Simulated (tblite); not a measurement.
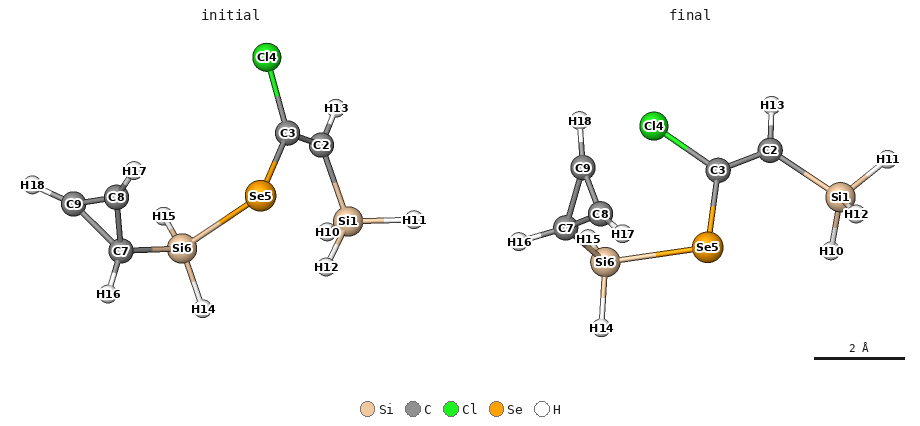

The structure of C₅H₉ClSeSi₂ before (left) and after (right) a relaxation, at one scale.

Style: ball-and-stick. Shown at a tilt.

Method: GFN2-xTB geometry optimisation, gas phase (tblite). 

> Describe what moved and what it gained.

The energy falls by 0.610 eV in 277 geometry steps. The largest move after the best rigid fit is that of H18, 2.51 Å. Largest moves by element: H 2.51 Å, Cl 2.39 Å, Se 1.54 Å, C 1.44 Å, Si 0.99 Å. Among the contacts that change: Cl4–Si6 4.654 → 3.262 Å, Si6–C7 1.844 → 1.890 Å, Si1–Se5 3.355 → 3.398 Å, C8–C9 1.331 → 1.293 Å. Bond angles that change, for instance: C3–Se5–Si6 111.7° → 101.4°, C7–C9–H18 151.3° → 143.2°, Se5–Si6–H14 108.7° → 101.5°. Among other motions, torsion angles change about C3–Se5 by about 80°, Si1–C2 by about 60°, Si6–C7 by about 55°.

The GFN2-xTB geometry optimisation behind this (18 atoms in its input) took 6 s of wall time on one thread of Arm Neoverse N1, with a peak memory of 0.18 GiB. The host was shared with other jobs, which can slow a run.
